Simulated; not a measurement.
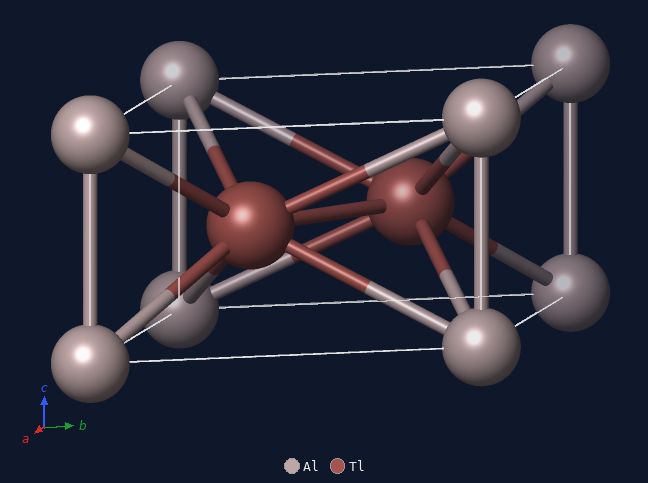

The figure gives a ball-and-stick picture of the atoms, viewed slightly off an axis. One conventional unit cell is framed, with atoms on its boundary repeated. Cell: a = 5.56 Å, b = 5.56 Å, c = 3.13 Å, α = 90.00°, β = 90.00°, γ = 120.00°.

The structure was taken from a structure type filled with these elements by a generator (whether the compound takes this form wasn't checked). Earlier steps of the study may have refined or changed the cell and positions. The program was used for an electronic-structure calculation on it.

> Summary of the structure:

It has the composition AlTl2. Its lattice is primitive hexagonal, its space group P6/mmm (No. 191). Type of structure: AlB₂ type. Counting shared atoms by their share gives 1 Al, 2 Tl, or 3 atoms. The numbers of neighbours within bonding distance are Al 14 and Tl 11.

Setup: DFT PBE, scalar-relativistic, plane waves, PAW; E_cut = 420 eV, 12×12×14 k-mesh, Gaussian smearing of 0.1 eV, no spin polarisation.

> What is the electronic character?

A metal: bands cross the Fermi level.

> What are the atomic charges by Bader's partition?

Al +0.08 e; Tl -0.04 e.

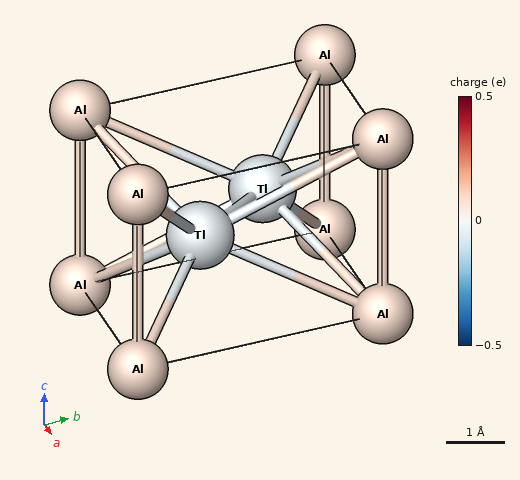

The atoms coloured by those charges. The run's cell of 3 atoms is drawn.

> Does the calculation find this structure at rest?

Yes. All forces vanish to within 0.01 eV/Å. The pressure is 0.0 GPa, close to zero.

The PBE single point behind this (3 atoms in its input) took 31 s of wall time on one thread of Intel Xeon Platinum 8488C (Sapphire Rapids), with a peak memory of 0.59 GiB. Command: `dft run input.yaml --threads 1 --pin off --max-ram 2048MiB --backend cpu --events-out ev --progress --plain --runs-dir out`. The host was shared with other jobs. The program was a development build.
